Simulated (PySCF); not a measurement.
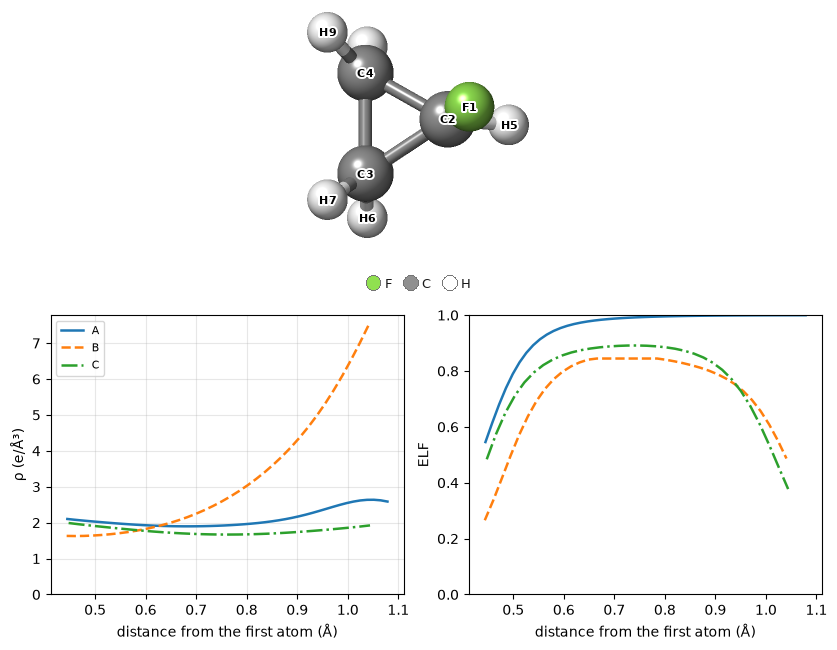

Figure 1: C3H5F. Total electron density and electron localisation function along straight lines between neighbouring atoms. The curves leave out the atomic cores. The structure is drawn too.

Geometry: GFN2-xTB.

Level of theory: PBE0/def2-SVPD, SCF density, gas phase in PySCF.

```yaml
atoms:
  - { symbol: F, position_ang: [1.6430, -0.4189, 0.9047] }
  - { symbol: C, position_ang: [0.8131, -0.1087, -0.1334] }
  - { symbol: C, position_ang: [-0.5720, -0.6610, -0.1083] }
  - { symbol: C, position_ang: [-0.3351, 0.8034, 0.1395] }
  - { symbol: H, position_ang: [1.3828, -0.0448, -1.0518] }
  - { symbol: H, position_ang: [-1.0140, -0.9722, -1.0416] }
  - { symbol: H, position_ang: [-0.8437, -1.2728, 0.7374] }
  - { symbol: H, position_ang: [-0.6104, 1.5168, -0.6211] }
  - { symbol: H, position_ang: [-0.4502, 1.1641, 1.1496] }
```

Which curve belongs to which contact (C–C, C–F and C–H)? The first atom named is at distance zero.

Curve A: C–H (1.08 Å): the density is about 2 e/Å³ at the midpoint; the ELF climbs to about 1 towards the hydrogen, as it does in any bond to H (a covalent bond by its length). Curve B: C–F (1.36 Å): the density is about 2.2 e/Å³ at the midpoint, with its minimum of 1.6 e/Å³ about 0.5 Å from C; the ELF peaks at about 0.85 between the atoms; a shared but strongly polarised pair. Curve C: C–C (1.49 Å): ρ at the midpoint is about 1.7 e/Å³; the ELF peaks at about 0.90 between the atoms (a covalent bond).

Timing: the TDDFT PBE0/def2-SVPD run behind this (9 atoms in its input) took 7.3 s of wall time on one thread of Arm Neoverse V1, with a peak memory of 0.59 GiB. The host was shared with other jobs.
